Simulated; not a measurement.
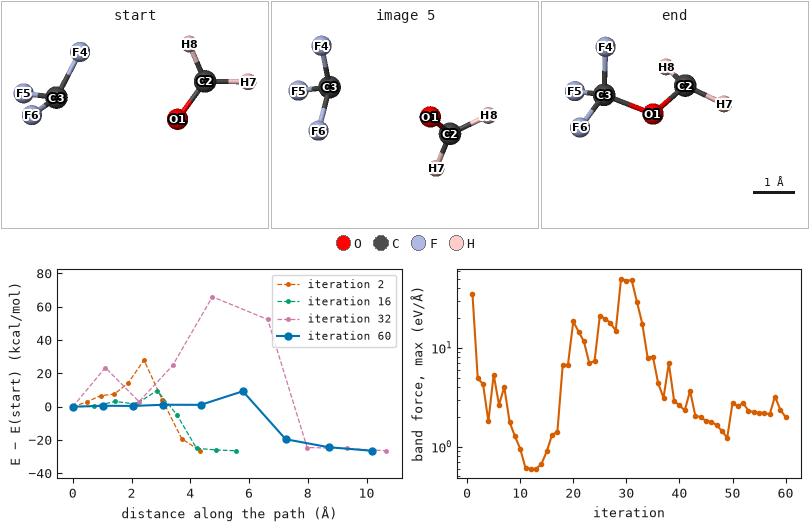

A search for the minimum-energy path of C2H2F3O (multiplicity 2), made up of CH$_{2}$O and CF$_{3}$ by the nudged elastic band. Images are numbered from 0 (start) to 8 (end). The plot follows the band through its iterations. A ball-and-stick model, seen at a tilt.

All numbers below come from UHF/6-31G*. Settings: 7 movable images; climbing image; force threshold 0.05 eV/Å; iteration limit 60; starting path through a guess of the saddle point.

> How did the profile develop, and is the result final?

The result isn't final. The band hadn't converged when the run stopped after 60 iterations. The largest component of the band force went from 35 to 2 eV/Å. The barrier read from it is provisional: over the last two iterations the highest image moved from 9.6 kcal/mol to 9.3 kcal/mol. The first iteration put the highest image at 162.2 kcal/mol. The energy climbs by 9.3 kcal/mol to image 5 and then falls by 35.7 kcal/mol, so the end point sits at −26.5 kcal/mol.

Limits of the set-up: the start holds two separate molecules, 2.8 Å apart at their closest, whose relative position is a soft coordinate and is computed without a dispersion correction; Hartree-Fock leaves out electron correlation.

Cost: 8.9 min on 2 threads of Arm Neoverse V1, with other jobs on the host, peak memory 0.25 GiB.
